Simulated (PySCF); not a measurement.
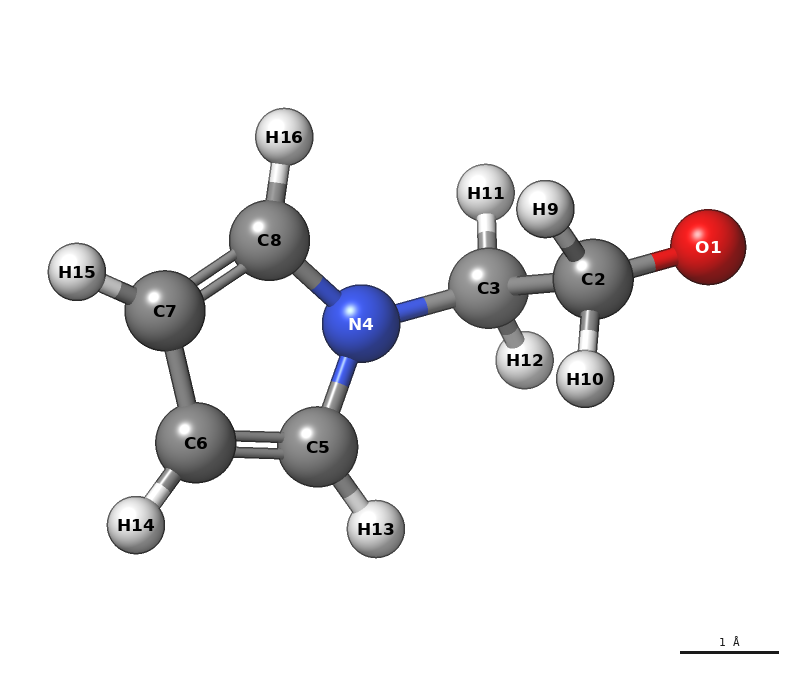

The view is orthographic, and the bar gives the scale. The species has charge −1 and is a spin singlet. Geometry: an end point of a reaction path computed with GFN2-xTB.

Reconstruct the coordinates (Å) as seen: x to the right, y up, z towards the viewer, origin at the mean of the atomic positions.

```xyz
16
C6H8NO
O    3.35   0.79  -0.04
C    2.17   0.46   0.36
C    1.09   0.37  -0.84
N   -0.21   0.00  -0.40
C   -0.66  -1.26  -0.22
C   -1.91  -1.22   0.35
C   -2.23   0.13   0.53
C   -1.16   0.86   0.07
H    1.68   1.18   1.10
H    2.09  -0.56   0.87
H    1.06   1.35  -1.32
H    1.46  -0.37  -1.55
H   -0.06  -2.11  -0.51
H   -2.53  -2.07   0.60
H   -3.13   0.53   0.95
H   -1.00   1.92   0.03
```

The PBE0/pcSseg-1 NMR shielding run behind this (16 atoms in its input) took 21 s (wall time) on one thread of Intel Xeon Platinum 8488C, with a peak memory of 0.86 GiB. The host was shared with other jobs, which can slow a run.
